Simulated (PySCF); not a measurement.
C$_{3}$H$_{11}$BNP

| atom | x (Å) | y (Å) | z (Å) |
| --- | --- | --- | --- |
| N | 1.4258 | -1.3660 | 0.1898 |
| B | 0.8022 | 0.0436 | -0.4134 |
| P | 2.1680 | 1.4016 | 0.0510 |
| C | -0.6051 | 0.2282 | 0.3261 |
| C | -1.8137 | 0.7567 | -0.3925 |
| C | -1.7618 | -0.6847 | -0.0008 |
| H | 1.5351 | -1.2700 | 1.1957 |
| H | 0.7802 | -2.1242 | -0.0120 |
| H | 2.3319 | -1.5449 | -0.2334 |
| H | 0.7407 | -0.1031 | -1.5914 |
| H | 1.5127 | 2.4711 | -0.5225 |
| H | 1.6830 | 1.7191 | 1.3119 |
| H | -0.5621 | 0.5140 | 1.3764 |
| H | -2.4935 | 1.4092 | 0.1354 |
| H | -1.7083 | 0.9971 | -1.4395 |
| H | -2.4066 | -1.0218 | 0.7988 |
| H | -1.6355 | -1.4139 | -0.7894 |

Geometry: GFN2-xTB.

Computed with PySCF, PBE0/pcSseg-1, SCF density, gas phase, non-relativistic.

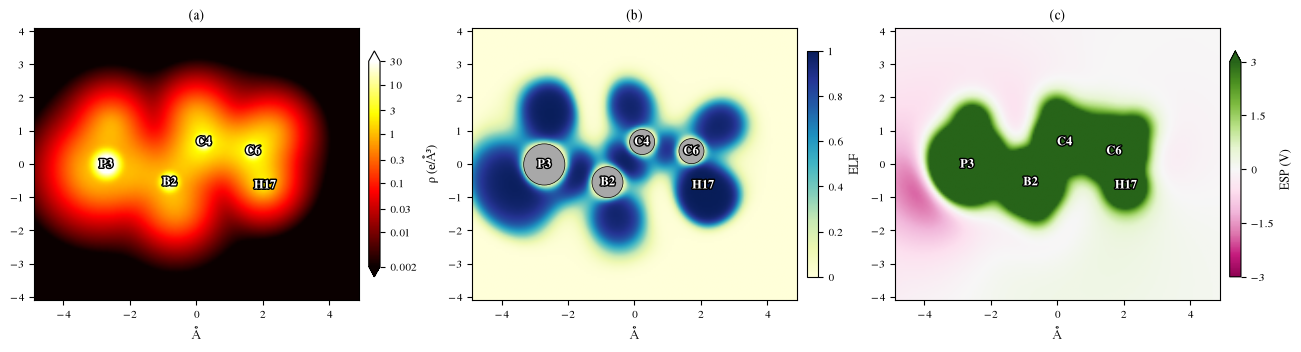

Figure 1. (a) electron density; (b) ELF; (c) electrostatic potential on the plane of atoms C4, C6 and H17. Grey discs cover the atomic cores in the ELF map.

Read the bonding off the picture.

Answer. The plane passes through B, P, C and H nuclei.
C–C (1.51 Å): ρ at the midpoint is about 1.6 e/Å³; the ELF peaks at about 0.85 between the atoms, as expected for a shared electron pair.
C–B (1.60 Å): the density is about 1.3 e/Å³ at the midpoint; the ELF peaks at about 1 between the atoms: a shared electron pair.
B–P (1.98 Å): the density is about 0.9 e/Å³ at the midpoint; the ELF peaks at about 0.95 between the atoms (localised, covalent bonding).
C–H (1.08 Å): ρ is about 2 e/Å³ halfway; the ELF climbs to about 1 towards the hydrogen, as it does in any bond to H; a covalent bond by its length.
The ELF also peaks beside P3, away from the bonds: lone-pair regions.
In this plane, outside the dense part of the molecule, the potential is most negative (−1.9 V) near P3.

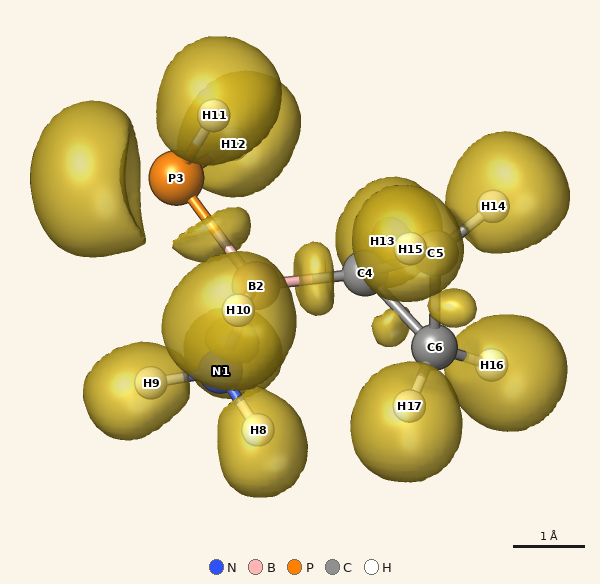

Figure 2. Isosurface of the electron localisation function at 0.85 (yellow), seen at a tilt. Core shells and regions of very low density are left out.

Identify the bonds, lone pairs and shells in this picture.

Answer. At this value the surface marks out one region between bonded B–C atoms (shared pairs), one region between bonded B–N atoms (shared pairs), one region between bonded B–P atoms (shared pairs), three regions between bonded C–C atoms (shared pairs), eleven regions around hydrogen nuclei and one lobe on P, pointing away from the bonds (lone pairs). Profiles from the grid: C–C (1.49 Å): the ELF peaks at about 0.90 between the atoms: localised, covalent bonding.

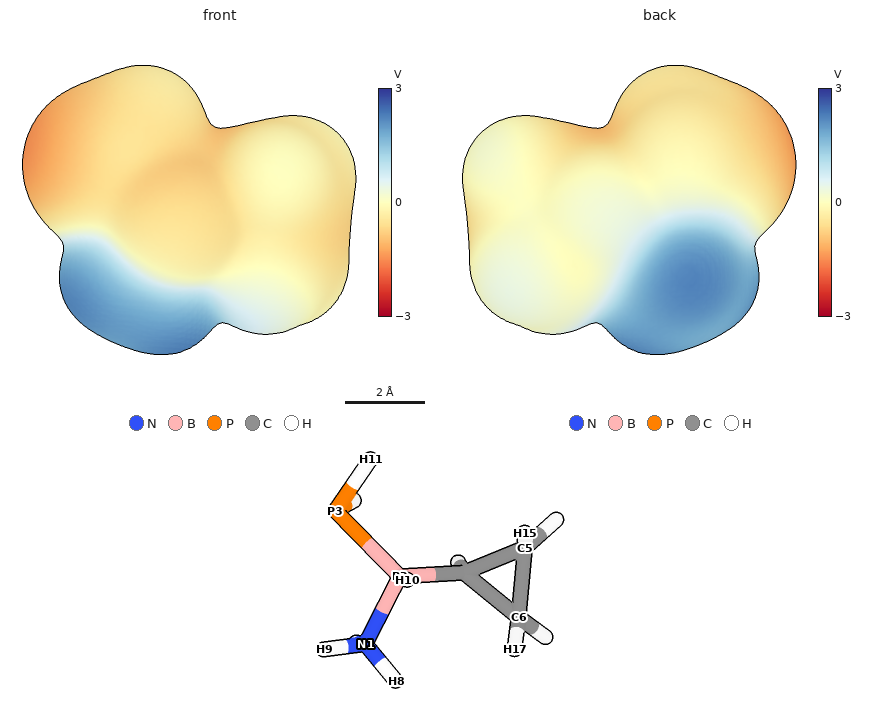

Figure 3. The molecular electrostatic potential painted on the density surface at 0.001 e/bohr³, seen from the front and from behind; the colour scale runs from red (negative) to blue (positive). The bare structure is drawn below in the same view.

Which sites attract a positive test charge, and which a negative one?

Answer. A positive charge is drawn to the negative regions and a negative charge to the positive ones. The most negative region (about −1.4 V) lies over P3, the most positive (about +2.2 V) over H7, H8 and H9.

The PBE0/pcSseg-1 NMR shielding run behind this (17 atoms in its input) took 76 s (wall time) on one thread of Intel Xeon at 2.5 GHz, with a peak memory of 0.74 GiB. The host was shared, so the time is rough.
